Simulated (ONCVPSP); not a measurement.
# Pseudopotential generation for Cu: ONCV, PBE

Task: generate the file, and judge it by its errors in other configurations, its logarithmic derivatives, its ghosts and its cutoff.

Program: ONCVPSP 4.0.1.1 (patched build). Reference atom: PBE, scalar-relativistic, spherical and spin-unpolarised. All values are calculated.

## 1. The design

The settings as typed:

```json
{
  "element": "copper (Cu, Z = 29)",
  "type": "optimised norm-conserving Vanderbilt (ONCV)",
  "frozen core": "[Ne]",
  "valence charge": "19",
  "reference configuration": "3s2 3p6 3d10 (charge +1)",
  "partial waves": "3s: rc 0.70 bohr, ncon 4, nbas 8, qcut 10.1 1/bohr, 2 projectors, debl 0.4 Ha; 3p: rc 0.95 bohr, ncon 4, nbas 7, qcut 14 1/bohr, 2 projectors, debl 3.8 Ha; 3d: rc 1.30 bohr, ncon 4, nbas 8, qcut 12 1/bohr, 2 projectors, debl 0.4 Ha",
  "local potential": "polynomial inside 0.60 bohr (lpopt 5, dvloc0 -1 Ha)",
  "core correction": "Teter function, fcfact 1.75, rcfact 1.6"
}
```

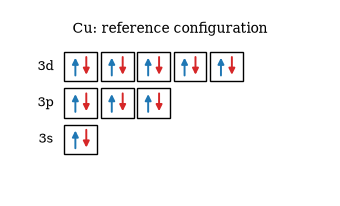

The outer shells as boxes. The arrows follow Hund's rule for the drawing; the calculation itself is spin-unpolarised.

The nodes and maxima of the atom's own shells, from an earlier all-electron run, set the scale for the radii.

All-electron outer shells of the reference configuration (PBE, scalar-relativistic, ld1.x):

```csv
shell,level (eV),outermost node (bohr),outermost maximum (bohr)
3s,-123.32,0.29,0.61
3p,-80.79,0.26,0.62
3d,-13.66,–,0.60
4s,-11.89,0.89,2.13
4p,-6.55,0.97,2.81
```

## 2. Generation

File Cu.dat:

```
# ATOM AND REFERENCE CONFIGURATION
# atsym  z   nc   nv     iexc    psfile
  Cu 29.00    3    3        4      upf
#
#   n    l    f
    1    0    2.00
    2    0    2.00
    2    1    6.00
    3    0    2.00
    3    1    6.00
    3    2   10.00
#
# PSEUDOPOTENTIAL AND OPTIMIZATION
# lmax
    2
#
#   l,   rc,      ep,       ncon, nbas, qcut
    0    0.70    0.00    4    8   10.10
    1    0.95    0.00    4    7   14.00
    2    1.30    0.00    4    8   12.00
#
# LOCAL POTENTIAL
# lloc, lpopt,  rc(5),   dvloc0
    4    5    0.60   -1.00
#
# VANDERBILT-KLEINMAN-BYLANDER PROJECTORs
# l, nproj, debl
    0    2    0.40
    1    2    3.80
    2    2    0.40
#
# MODEL CORE CHARGE
# icmod, fcfact, rcfact
    3    1.75    1.60
#
# LOG DERIVATIVE ANALYSIS
# epsh1, epsh2, depsh
   -6.00    5.00    0.04
#
# OUTPUT GRID
# rlmax, drl
    6.00    0.01
#
# TEST CONFIGURATIONS
# ncnf
    4
# nvcnf
#   n    l    f
    4
    3    0    2.00
    3    1    6.00
    3    2   10.00
    4    0    1.00
#
    3
    3    0    2.00
    3    1    6.00
    3    2    9.00
#
    3
    3    0    2.00
    3    1    6.00
    3    2    8.00
#
    4
    3    0    2.00
    3    1    6.00
    3    2    9.00
    4    0    2.00
#
```

On the command line:

```bash
$ oncvpsp.x < Cu.dat > Cu.out
```

The output, Cu.out (without the consistency checks and plot data):

```text
ONCVPSP  (Optimized Norm-Conservinng Vanderbilt PSeudopotential)
scalar-relativistic version 4.0.1.1, modified

#   n    l    f        energy (Ha)
    1    0    2.00    -3.2559187E+02
    2    0    2.00    -3.9352904E+01
    2    1    6.00    -3.4006787E+01
    3    0    2.00    -4.5320059E+00
    3    1    6.00    -2.9691310E+00
    3    2   10.00    -5.0194273E-01

Reference configufation results
  iterations    33
  all-electron total energy (Ha)   -1.65454971D+03

Begin loop to  construct optimized pseudo wave functions
and semi-local pseudopoentials for all angular momenta

WARNING wellstate: negative energy specified for n= 4 l=  0
WARNING scattering state with energy  0.25000000
WARNING will be used for the first projector

   Wellstate for l =  0  n =  5
     eigenvalue =   0.2500
     asymptotic potential =   0.7500
     half-point radius =  5.0396

Calculating optimized projector #   1

 for l=   0

    Fraction of norm inside rc  0.526433
    Optimizing pswf for qcut=  10.11 a_B^-1,  ecut=  51.07 Ha
    Residual kinetic energy error=  1.58D-02 Ha

    Energy error per electron        Cutoff
         Ha          eV             Ha
         0.01000     0.27211       56.99
         0.00100     0.02721      300.37
         0.00010     0.00272      365.86
         0.00001     0.00027      493.10

Calculating optimized projector #   2

 for l=   0

    Fraction of norm inside rc  0.015454
    Optimizing pswf for qcut=  10.11 a_B^-1,  ecut=  51.07 Ha
    Residual kinetic energy error=  1.03D-03 Ha

    Energy error per electron        Cutoff
         Ha          eV             Ha
         0.01000     0.27211       32.49
         0.00100     0.02721       51.67
         0.00010     0.00272      157.01
         0.00001     0.00027      447.38

   Wellstate for l =  1  n =  5
     eigenvalue =   0.8309
     asymptotic potential =   1.3309
     half-point radius =  3.8132

Calculating optimized projector #   1

 for l=   1

    Fraction of norm inside rc  0.774800
    Optimizing pswf for qcut=  14.02 a_B^-1,  ecut=  98.23 Ha
    Residual kinetic energy error=  5.51D-07 Ha

    Energy error per electron        Cutoff
         Ha          eV             Ha
         0.01000     0.27211       34.80
         0.00100     0.02721       43.33
         0.00010     0.00272       53.14
         0.00001     0.00027       81.80

Calculating optimized projector #   2

 for l=   1

    Fraction of norm inside rc  0.024970
    Optimizing pswf for qcut=  14.02 a_B^-1,  ecut=  98.23 Ha
    Residual kinetic energy error=  2.71D-07 Ha

    Energy error per electron        Cutoff
         Ha          eV             Ha
         0.01000     0.27211       24.93
         0.00100     0.02721       35.25
         0.00010     0.00272       43.99
         0.00001     0.00027       73.09

WARNING wellstate: negative energy specified for n= 4 l=  2
WARNING scattering state with energy  0.25000000
WARNING will be used for the first projector

   Wellstate for l =  2  n =  4
     eigenvalue =   0.2500
     asymptotic potential =   0.7500
     half-point radius =  4.4149

Calculating optimized projector #   1

 for l=   2

    Fraction of norm inside rc  0.760856
    Optimizing pswf for qcut=  12.01 a_B^-1,  ecut=  72.07 Ha
    Residual kinetic energy error=  6.45D-06 Ha

    Energy error per electron        Cutoff
         Ha          eV             Ha
         0.01000     0.27211       49.70
         0.00100     0.02721       58.24
         0.00010     0.00272       64.71
         0.00001     0.00027       70.91

Calculating optimized projector #   2

 for l=   2

    Fraction of norm inside rc  0.068640
    Optimizing pswf for qcut=  12.01 a_B^-1,  ecut=  72.07 Ha
    Residual kinetic energy error=  2.07D-06 Ha

    Energy error per electron        Cutoff
         Ha          eV             Ha
         0.01000     0.27211       42.08
         0.00100     0.02721       53.04
         0.00010     0.00272       61.41
         0.00001     0.00027       68.14

Construct Vanderbilt / Kleinmman-Bylander projectors

B matrix Hermiticity error, ll=   0
   1   2   -5.0589E-04

  Orthonormal projector coefficients  4.0592E+01  1.0065E+01

B matrix Hermiticity error, ll=   1
   1   2   -4.1165E-04

  Orthonormal projector coefficients  1.6800E+01  2.4610E+00

B matrix Hermiticity error, ll=   2
   1   2    7.3595E-05

  Orthonormal projector coefficients -6.7043E+00 -5.6109E+00

Model core correction analysis
  based on d2Exc/dn_idn_j

d2excae - all-electron derivatives

   -4.319941D-02   -3.995528D-02   -2.791623D-02
   -3.995546D-02   -3.829371D-02   -2.760790D-02
   -2.791658D-02   -2.760810D-02   -2.543605D-02

d2excps - pseudofunction derivatives with no core correction

   -4.338744D-02   -4.137140D-02   -3.004685D-02
   -4.137138D-02   -3.983198D-02   -2.929414D-02
   -3.004709D-02   -2.929429D-02   -2.642335D-02

rms 2nd derivative error    1.568857E-03

rmatch, rhocmatch    0.3628   63.5064

Teter function model core charge with specified parameters

d2excps - pseudofunction derivatives with core correction

   -4.053630D-02   -3.832035D-02   -2.897269D-02
   -3.832044D-02   -3.671695D-02   -2.823146D-02
   -2.897288D-02   -2.823155D-02   -2.589032D-02

rms 2nd derivative error    1.419717E-03

Pseudoatom total energy -192.690580

Diagnostic tests using Vanderbilt-Kleinman-Bylander pseudopotentials
  1 or more projectors used as specified by nproj input data

   l    rcore       rmatch      e in        delta e   norm test  slope test

   0   0.7004704   0.7217382  -4.5320059  -0.0001724   1.0002451   1.0003511
   0   0.7004704   0.7217382   0.2500000   0.0000103   1.0006952   1.0006952

   1   0.9503571   0.9792120  -2.9691310  -0.0000254   1.0002051   1.0002461
   1   0.9503571   0.9792120   0.8308690   0.0000605   1.0005150   1.0005150

   2   1.3049077   1.3445275  -0.5019427  -0.0000040   1.0001337   1.0001413
   2   1.3049077   1.3445275   0.2500000  -0.0000024   1.0002555   1.0002555

 Testing for bound ghosts
   n   l    E NL Schr. Eq   E Basis Diag.   E Cutoff

   1   0       -4.532178       -4.525345    532.63

   2   1       -2.969156       -2.968504    246.50

   3   2       -0.501947       -0.497384    202.36

 Testing for highly-localized positive-energy ghosts
       l    <radius>/rc     E Basis Diag.   E Cutoff

       0        0.659889       23.859163    532.63  WARNING - GHOST(+)

Test configuration 0

   n   l     f        eae           eps        diff
   1   0  2.0000 -325.59186900
   2   0  2.0000  -39.35290449
   2   1  6.0000  -34.00678728
   3   0  2.0000   -4.53200588   -4.53217826   -1.72D-04
   3   1  6.0000   -2.96913099   -2.96915641   -2.54D-05
   3   2 10.0000   -0.50194273   -0.50194669   -3.96D-06

    Total energies and differences
      AE_ref= -1.65454971D+03  AE_tst= -1.65454971D+03  dif=  0.00D+00
      PS_ref= -1.92690580D+02  PS_tst= -1.92690580D+02  dif= -3.69D-13
      PSP excitation error=  3.69D-13

Test configuration 1

   n   l     f        eae           eps        diff
   1   0  2.0000 -325.27451999
   2   0  2.0000  -39.04522397
   2   1  6.0000  -33.69828223
   3   0  2.0000   -4.21529237   -4.21602064   -7.28D-04
   3   1  6.0000   -2.65123870   -2.65190774   -6.69D-04
   3   2 10.0000   -0.18516466   -0.18502080    1.44D-04
   4   0  1.0000   -0.16941097   -0.16958092   -1.70D-04

    Total energies and differences
      AE_ref= -1.65454971D+03  AE_tst= -1.65484922D+03  dif= -3.00D-01
      PS_ref= -1.92690580D+02  PS_tst= -1.92990156D+02  dif= -3.00D-01
      PSP excitation error=  6.27D-05

Test configuration 2

   n   l     f        eae           eps        diff
   1   0  2.0000 -326.21755518
   2   0  2.0000  -39.99094519
   2   1  6.0000  -34.64342349
   3   0  2.0000   -5.15541721   -5.15554899   -1.32D-04
   3   1  6.0000   -3.58743895   -3.58755945   -1.20D-04
   3   2  9.0000   -1.08881248   -1.08797274    8.40D-04

    Total energies and differences
      AE_ref= -1.65454971D+03  AE_tst= -1.65376575D+03  dif=  7.84D-01
      PS_ref= -1.92690580D+02  PS_tst= -1.91906832D+02  dif=  7.84D-01
      PSP excitation error=  2.08D-04

Test configuration 3

   n   l     f        eae           eps        diff
   1   0  2.0000 -326.98917842
   2   0  2.0000  -40.78273461
   2   1  6.0000  -35.43330306
   3   0  2.0000   -5.90521701   -5.90416388    1.05D-03
   3   1  6.0000   -4.32924979   -4.32850171    7.48D-04
   3   2  8.0000   -1.79749025   -1.79229757    5.19D-03

    Total energies and differences
      AE_ref= -1.65454971D+03  AE_tst= -1.65233181D+03  dif=  2.22D+00
      PS_ref= -1.92690580D+02  PS_tst= -1.90475371D+02  dif=  2.22D+00
      PSP excitation error=  2.70D-03

Test configuration 4

   n   l     f        eae           eps        diff
   1   0  2.0000 -325.46576020
   2   0  2.0000  -39.25781283
   2   1  6.0000  -33.90875409
   3   0  2.0000   -4.40982368   -4.41025672   -4.33D-04
   3   1  6.0000   -2.84098750   -2.84157150   -5.84D-04
   3   2  9.0000   -0.34980146   -0.34819798    1.60D-03
   4   0  2.0000   -0.21359831   -0.21395111   -3.53D-04

    Total energies and differences
      AE_ref= -1.65454971D+03  AE_tst= -1.65477676D+03  dif= -2.27D-01
      PS_ref= -1.92690580D+02  PS_tst= -1.92918733D+02  dif= -2.28D-01
      PSP excitation error=  1.11D-03
```

It took 4.5 s on 1 thread of Neoverse-V1, shared host.

The projector energies used in the s channel were -4.532, 0.250 Ha; the program set a typed value aside. The projector energies used in the d channel were -0.502, 0.250 Ha; the program set a typed value aside.

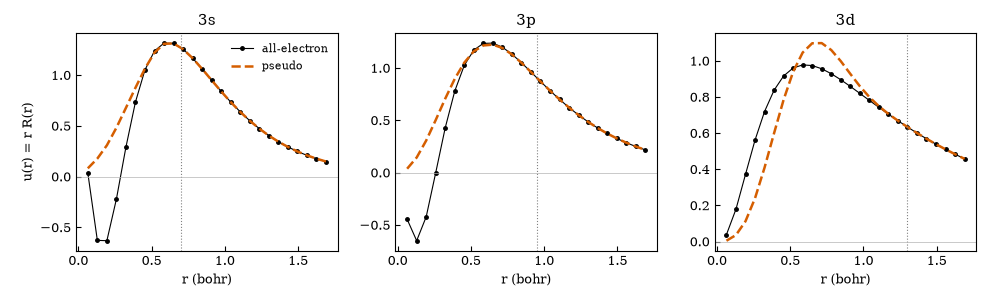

All-electron and pseudo partial waves (3s, 3p, 3d), with the matching radii dotted. The curves join 26 sampled radii, too few to resolve the innermost nodes.

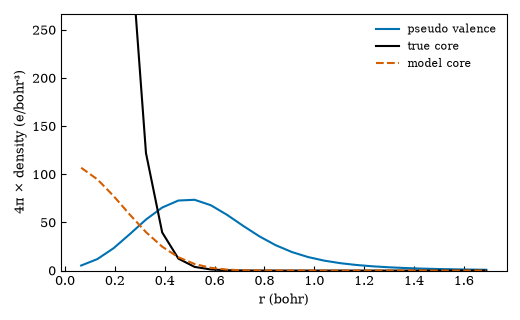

Valence density, true core and model core. The true core is left out near the nucleus, where the program caps it.

## 3. The configuration tests of the same run

Excitation and ionisation energies from 3s2 3p6 3d10, with the error of the potential.

| valence configuration | charge | ΔE all-electron (eV) | error AE − PS (meV) |
| --- | --- | --- | --- |
| 3s2 3p6 3d10 4s1 | 0 | -8.150 | +1.7 |
| 3s2 3p6 3d9 | +2 | 21.333 | +5.7 |
| 3s2 3p6 3d8 | +3 | 60.352 | +73 |
| 3s2 3p6 3d9 4s2 | 0 | -6.178 | +30 |

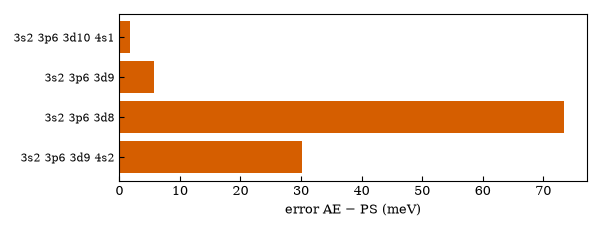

Error of the potential in each test configuration.

## 4. Scattering by logarithmic derivatives

Taken from the files of the generation run. The phase is arctan(r·R′/R) of the radial function R, unwrapped, with energies in Ha. A pole is an energy at which the radial function vanishes at the test radius. The pseudo phase is shifted by a multiple of π to meet the all-electron one at the reference energy. Levels narrower than the energy grid can be missing from the poles. The last column is the largest difference on the grid between −0.5 and +0.5 Ha.

| channel | radius (bohr) | reference (Ha) | poles AE | poles PS | window around the reference with phases within 0.05 rad (Ha) | largest difference near zero (rad) |
| --- | --- | --- | --- | --- | --- | --- |
| s | 0.71 | -4.53 | none | none | the whole range | 0.000 |
| p | 0.96 | -2.97 | -0.16 | -0.16 | the whole range | 0.000 |
| d | 1.32 | -0.50 | 0.30 | 0.30 | the whole range | 0.000 |

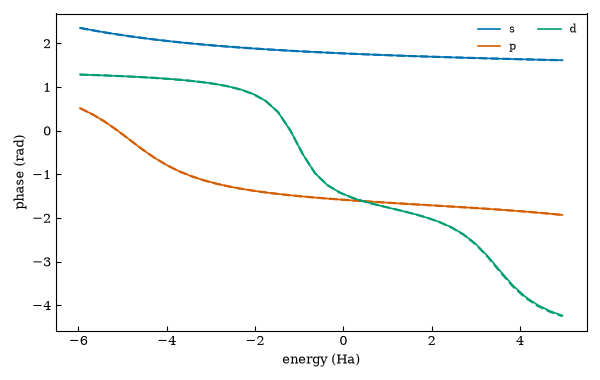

All-electron (solid) and pseudo (dashed) phases against energy.

## 5. Convergence and ghost test

From the same output: the cutoffs (Ha) at which the residual kinetic energy of the hardest occupied pseudo-wave falls to 1 and 0.1 mHa per electron are 300 Ha and 366 Ha.

The program's own ghost test: no bound ghost flagged; GHOST(+) flagged for s at 649.2 eV.

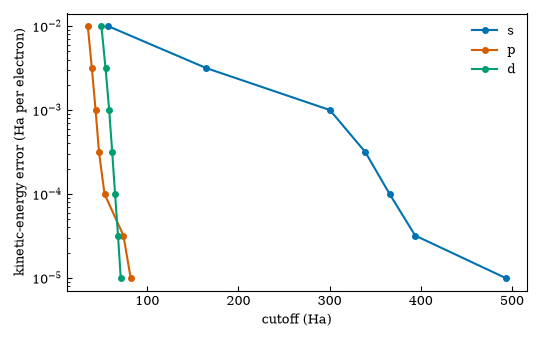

Convergence profile of the first projector's wave in each channel.

## 6. Summary of results

| quantity | value |
| --- | --- |
| cutoffs for 1 and 0.1 mHa per electron, occupied waves | 300 Ha and 366 Ha |
| bound ghosts | none found |
| GHOST(+) flags | s at 649 eV |
| largest test error (AE − PS) | +73 meV, for 3s2 3p6 3d8 |
| largest phase difference near zero energy, channels read | 0.000 rad |
| rms error of d²Exc/dn², without and with the model core | 1.57 and 1.42 mHa |
| projector energies reset by the program | s: -4.532, 0.250 Ha; d: -0.502, 0.250 Ha |

What this shows: By total energies transferability is fair: the largest error is 73 meV on 60.4 eV, for 3s2 3p6 3d8. That test lies far up in energy; among those under 40 eV, nearer to bonding, the largest error is 30 meV. It counts as very hard, with 300 Ha needed at the looser tolerance. At the looser tolerance the 3s wave is the slowest; 3d needs 58 Ha. It is free of bound ghosts as far as tested. Near zero energy the phases of the channels with partial waves agree within 0.001 rad. The program also flags highly localised states, GHOST(+) (s). All of this concerns the isolated atom, not yet a solid.
